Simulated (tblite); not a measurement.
```xyz
13
charge 0, multiplicity 1
F     2.2161    1.1628    0.9883
C     2.3790    0.2036    0.0673
F     2.4844    0.8347   -1.1100
F     3.5670   -0.3480    0.3050
O     1.4414   -0.7210    0.0924
B     0.1001   -0.4355   -0.1262
O    -0.7699   -1.4665   -0.0768
B    -2.0993   -1.2270   -0.2862
O    -2.5158    0.0400   -0.5391
B    -1.6400    1.0747   -0.5881
O    -0.3106    0.8316   -0.3783
H    -2.8579   -2.1113   -0.2454
H    -1.9988    2.1623   -0.8047
```

What structure does this define?

It has 13 atoms: 1 carbon, 2 hydrogen, 3 boron, 3 fluorine and 4 oxygen (CH2B3F3O4). Its SMILES string is `FC(F)(F)OB1OBOBO1`. Independent rings (smallest set): 1 of 6 members. Among its groups: C–F bond, B–H bond. This geometry has Cs symmetry. Coordination: 1 C tetrahedral; 4 O bent; 3 B trigonal planar.

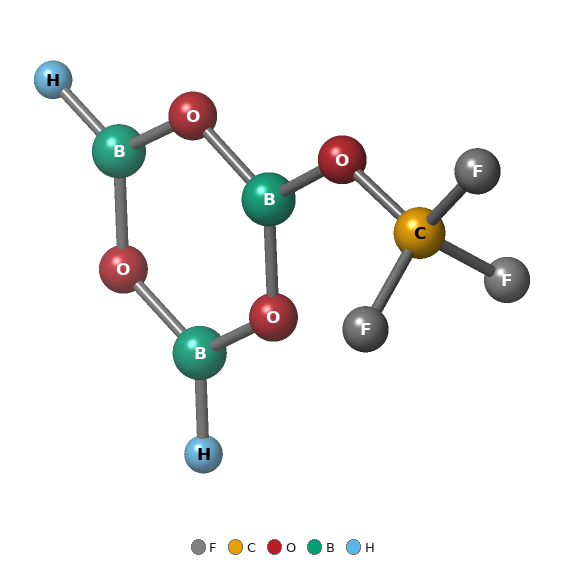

Figure made from data computed with tblite.

Timing: the GFN2-xTB harmonic vibrations run behind this (13 atoms in its input) took 0.69 s (wall time) on one thread of Arm Neoverse N1, with a peak memory of 0.18 GiB. The host was shared, so the time is rough.
